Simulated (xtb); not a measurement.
## Energy and gradient calculation of C2H6BClSi

- system: C2H6BClSi, SMILES C=CB([SiH3])Cl
- method: GFN2-xTB (xtb 6.7.1)

The geometry comes from this level: GFN2-xTB.

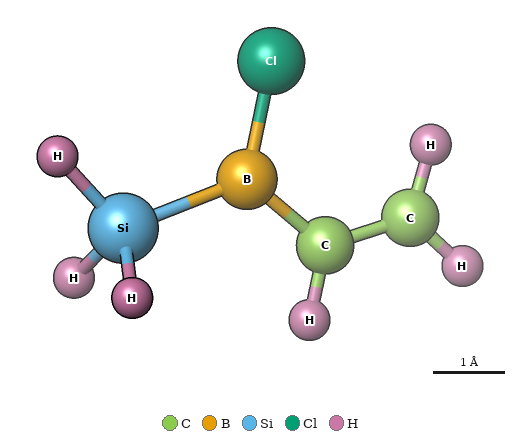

*The input geometry (ball-and-stick view, seen at a tilt).*

Input (struc.xyz)
```
11

C     -1.550200     1.469960    -0.872750
C     -0.899140     0.353980    -0.541100
B      0.414890     0.293910     0.289530
Si     1.302740    -1.422410     0.715030
Cl     1.083890     1.777910     0.836710
H     -2.461240     1.466270    -1.451140
H     -1.188770     2.440340    -0.569340
H     -1.324340    -0.585470    -0.881200
H      0.418920    -2.328800     1.464050
H      2.530090    -1.299950     1.509220
H      1.673150    -2.165750    -0.499030
```

Machine: 1 thread of Arm Neoverse V1, 24 GiB of memory available, shared host.

Command:
```bash
xtb struc.xyz --gfn 2 --uhf 0 --json --grad > struc.out
```

What the program printed
```
* xtb version 6.7.1
   ID    Z sym.   atoms
    1    6 C      1, 2
    2    5 B      3
    3   14 Si     4
    4   17 Cl     5
    5    1 H      6-11

           -------------------------------------------------
          |                Calculation Setup                |
           -------------------------------------------------

          program call               : xtb struc.xyz --gfn 2 --uhf 0 --json --grad
          coordinate file            : struc.xyz
          omp threads                :                     1

           -------------------------------------------------
          |                 G F N 2 - x T B                 |
           -------------------------------------------------

      * Hamiltonian:
        H0-scaling (s, p, d)           1.850000    2.230000    2.230000
        zeta-weighting                 0.500000
      * Dispersion:
        s8                             2.700000
        a1                             0.520000
        a2                             5.000000
        s9                             5.000000
      * Repulsion:
        kExp                           1.500000    1.000000
        rExp                           1.000000
      * Coulomb:
        alpha                          2.000000
        third order                    shell-resolved
        anisotropic                    true
        a3                             3.000000
        a5                             4.000000
        cn-shift                       1.200000
        cn-exp                         4.000000
        max-rad                        5.000000

          ...................................................
          :                      SETUP                      :
          :.................................................:
          :  # basis functions                  38          :
          :  # atomic orbitals                  36          :
          :  # shells                           18          :
          :  # electrons                        28          :
          :  max. iterations                   250          :
          :  Hamiltonian                  GFN2-xTB          :
          :  restarted?                      false          :
          :  GBSA solvation                  false          :
          :  PC potential                    false          :
          :  electronic temp.          300.0000000     K    :
          :  accuracy                    1.0000000          :
          :  -> integral cutoff          0.2500000E+02      :
          :  -> integral neglect         0.1000000E-07      :
          :  -> SCF convergence          0.1000000E-05 Eh   :
          :  -> wf. convergence          0.1000000E-03 e    :
          :  Broyden damping             0.4000000          :
          :  net charge                          0          :
          :  unpaired electrons                  0          :
          ...................................................

 iter      E             dE          RMSdq      gap      omega  full diag
   1    -14.7679101 -0.147679E+02  0.722E+00    2.76       0.0  T
   2    -14.8885791 -0.120669E+00  0.597E+00    1.86       1.0  T
   3    -14.9540741 -0.654950E-01  0.293E+00    2.22       1.0  T
   4    -14.9380025  0.160716E-01  0.273E+00    2.12       1.0  T
   5    -14.9744107 -0.364082E-01  0.150E+00    2.11       1.0  T
   6    -14.9820180 -0.760731E-02  0.564E-01    2.26       1.0  T
   7    -14.9834968 -0.147879E-02  0.164E-01    2.21       1.0  T
   8    -14.9835227 -0.259103E-04  0.847E-02    2.22       1.0  T
   9    -14.9835396 -0.168796E-04  0.192E-02    2.22       1.6  T
  10    -14.9835399 -0.276389E-06  0.812E-03    2.22       3.7  T
  11    -14.9835402 -0.278004E-06  0.368E-03    2.22       8.2  T
  12    -14.9835403 -0.942601E-07  0.195E-03    2.22      15.5  T
  13    -14.9835403 -0.156945E-07  0.168E-03    2.22      18.0  T
  14    -14.9835403 -0.135453E-07  0.397E-04    2.22      75.9  T
  15    -14.9835403 -0.526294E-09  0.102E-04    2.22     294.5  T

   *** convergence criteria satisfied after 15 iterations ***

         #    Occupation            Energy/Eh            Energy/eV
      -------------------------------------------------------------
         1        2.0000           -1.0452672             -28.4432
       ...           ...                  ...                  ...
         8        2.0000           -0.4538006             -12.3485
         9        2.0000           -0.4425315             -12.0419
        10        2.0000           -0.4275952             -11.6355
        11        2.0000           -0.4263708             -11.6021
        12        2.0000           -0.4232289             -11.5166
        13        2.0000           -0.4205169             -11.4428
        14        2.0000           -0.3752457             -10.2110 (HOMO)
        15                         -0.2935470              -7.9878 (LUMO)
        16                         -0.2011925              -5.4747
        17                         -0.1801675              -4.9026
        18                         -0.1523045              -4.1444
        19                         -0.1467989              -3.9946
       ...                                ...                  ...
        36                          0.7224328              19.6584
      -------------------------------------------------------------
                  HL-Gap            0.0816987 Eh            2.2231 eV
             Fermi-level           -0.3343964 Eh           -9.0994 eV

 SCC (total)                   0 d,  0 h,  0 min,  0.007 sec
 SCC setup                      ...        0 min,  0.000 sec (  0.915%)
 Dispersion                     ...        0 min,  0.000 sec (  0.608%)
 classical contributions        ...        0 min,  0.000 sec (  0.116%)
 integral evaluation            ...        0 min,  0.001 sec ( 12.446%)
 iterations                     ...        0 min,  0.005 sec ( 62.193%)
 molecular gradient             ...        0 min,  0.002 sec ( 22.602%)
 printout                       ...        0 min,  0.000 sec (  0.961%)

         :::::::::::::::::::::::::::::::::::::::::::::::::::::
         ::                     SUMMARY                     ::
         :::::::::::::::::::::::::::::::::::::::::::::::::::::
         :: total energy             -14.826616123432 Eh    ::
         :: gradient norm              0.000500685272 Eh/a0 ::
         :: HOMO-LUMO gap              2.223135792465 eV    ::
         ::.................................................::
         :: SCC energy               -14.983532147448 Eh    ::
         :: -> isotropic ES            0.031382293556 Eh    ::
         :: -> anisotropic ES          0.003739187168 Eh    ::
         :: -> anisotropic XC          0.007152499871 Eh    ::
         :: -> dispersion             -0.007227329844 Eh    ::
         :: repulsion energy           0.156916024016 Eh    ::
         :: add. restraining           0.000000000000 Eh    ::
         :: total charge              -0.000000000000 e     ::
         :::::::::::::::::::::::::::::::::::::::::::::::::::::

           -------------------------------------------------
          |                Property Printout                |
           -------------------------------------------------

    * Orbital Energies and Occupations

         #    Occupation            Energy/Eh            Energy/eV
      -------------------------------------------------------------
         1        2.0000           -1.0452672             -28.4432
         2        2.0000           -0.7115493             -19.3622
         3        2.0000           -0.6236194             -16.9695
         4        2.0000           -0.5614732             -15.2785
         5        2.0000           -0.5226715             -14.2226
         6        2.0000           -0.4909897             -13.3605
         7        2.0000           -0.4805691             -13.0770
         8        2.0000           -0.4538006             -12.3485
         9        2.0000           -0.4425315             -12.0419
        10        2.0000           -0.4275952             -11.6355
        11        2.0000           -0.4263708             -11.6021
        12        2.0000           -0.4232289             -11.5166
        13        2.0000           -0.4205169             -11.4428
        14        2.0000           -0.3752457             -10.2110 (HOMO)
        15                         -0.2935470              -7.9878 (LUMO)
        16                         -0.2011925              -5.4747
        17                         -0.1801675              -4.9026
        18                         -0.1523045              -4.1444
        19                         -0.1467989              -3.9946
        20                         -0.0861218              -2.3435
        21                         -0.0585105              -1.5922
        22                         -0.0295734              -0.8047
        23                          0.0207767               0.5654
        24                          0.0244615               0.6656
        25                          0.0247719               0.6741
       ...                                ...                  ...
        36                          0.7224328              19.6584
      -------------------------------------------------------------
                  HL-Gap            0.0816987 Eh            2.2231 eV
             Fermi-level           -0.3343964 Eh           -9.0994 eV

     #   Z          covCN         q      C6AA      α(0)
     1   6          2.834    -0.056    29.377     8.882
     2   6          2.820    -0.115    30.899     9.108
     3   5          2.660     0.239    18.018     7.146
     4  14          3.703     0.382   100.111    19.161
     5  17          0.855    -0.239   106.674    15.800
     6   1          0.926     0.045     2.383     2.414
     7   1          0.926     0.053     2.283     2.363
     8   1          0.925     0.031     2.579     2.511
     9   1          0.916    -0.113     6.050     3.847
    10   1          0.917    -0.113     6.032     3.841
    11   1          0.916    -0.113     6.051     3.847

 Mol. C6AA /au·bohr⁶  :       2247.718577
 Mol. C8AA /au·bohr⁸  :      77105.302322
 Mol. α(0) /au        :         78.921715

Wiberg/Mayer (AO) data.
largest (>0.10) Wiberg bond orders for each atom

 ---------------------------------------------------------------------------
     #   Z sym  total        # sym  WBO       # sym  WBO       # sym  WBO
 ---------------------------------------------------------------------------
     1   6      3.984 --     2      1.909     6      0.976     7      0.974
     2   6      3.973 --     1      1.909     3      1.085     8      0.970
     3   5      3.320 --     5      1.147     2      1.085     4      0.885
     4  14      3.587 --    10      0.903    11      0.897     9      0.897
                             3      0.885
     5  17      1.220 --     3      1.147
     6   1      0.998 --     1      0.976
     7   1      0.997 --     1      0.974
     8   1      0.999 --     2      0.970
     9   1      0.987 --     4      0.897
    10   1      0.987 --     4      0.903
    11   1      0.987 --     4      0.897
 ---------------------------------------------------------------------------

Topologies differ in total number of bonds
Writing topology from bond orders to xtbtopo.mol

molecular dipole:
                 x           y           z       tot (Debye)
 q only:       -0.395      -0.356      -0.281
   full:       -0.556       0.182      -0.339       1.719
molecular quadrupole (traceless):
                xx          xy          yy          xz          yz          zz
 q only:        0.853      -2.017      -2.007      -0.735      -1.602       1.153
  q+dip:        1.507      -0.620      -2.564       0.337      -0.703       1.057
   full:        1.111      -0.312      -3.140      -1.083      -0.694       2.029

           -------------------------------------------------
          | TOTAL ENERGY              -14.826616123432 Eh   |
          | GRADIENT NORM               0.000500685272 Eh/α |
          | HOMO-LUMO GAP               2.223135792465 eV   |
           -------------------------------------------------

------------------------------------------------------------------------
------------------------------------------------------------------------
 total:
 *  cpu-time:     0 d,  0 h,  0 min,  0.016 sec
 * ratio c/w:     1.000 speedup
 SCF:
 *  cpu-time:     0 d,  0 h,  0 min,  0.007 sec
 * ratio c/w:     1.000 speedup
```

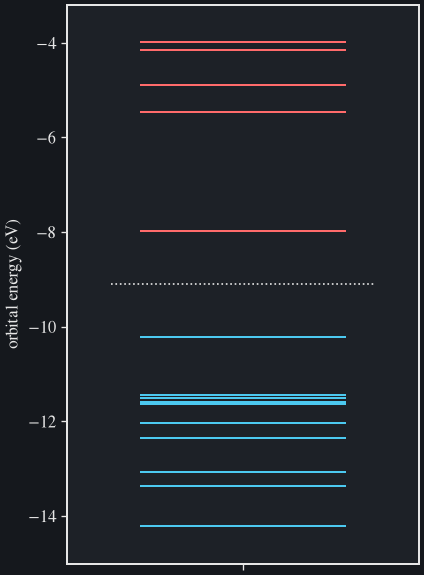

*Orbital energies near the frontier; the dotted line parts filled from empty levels, and levels within 0.02 eV of each other stand side by side.*

Highest filled −10.21 eV, lowest empty −7.99 eV, 2.22 eV apart.

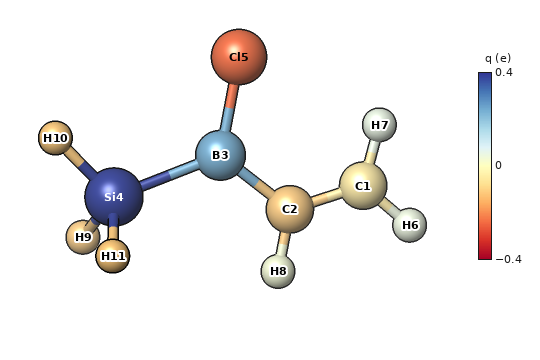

*Mulliken charges, as the colour of each atom (ball-and-stick view, seen at a tilt; atoms are numbered from 1 in the order of the input).*

By element: C −0.11 to −0.06, B +0.24, Si +0.38, Cl −0.24 and H −0.11 to +0.05 e.

Key numbers

| quantity | value |
| --- | --- |
| outcome | converged |
| electrons treated | 28 |
| total energy | −14.826616 hartree |
| dispersion energy | −0.007227 hartree |
| basis functions | 38 |
| largest force | 0.016 eV/Å |
| HOMO | −10.21 eV |
| LUMO | −7.99 eV |
| dipole moment | 1.72 D |
| peak memory | 0.076 GiB |
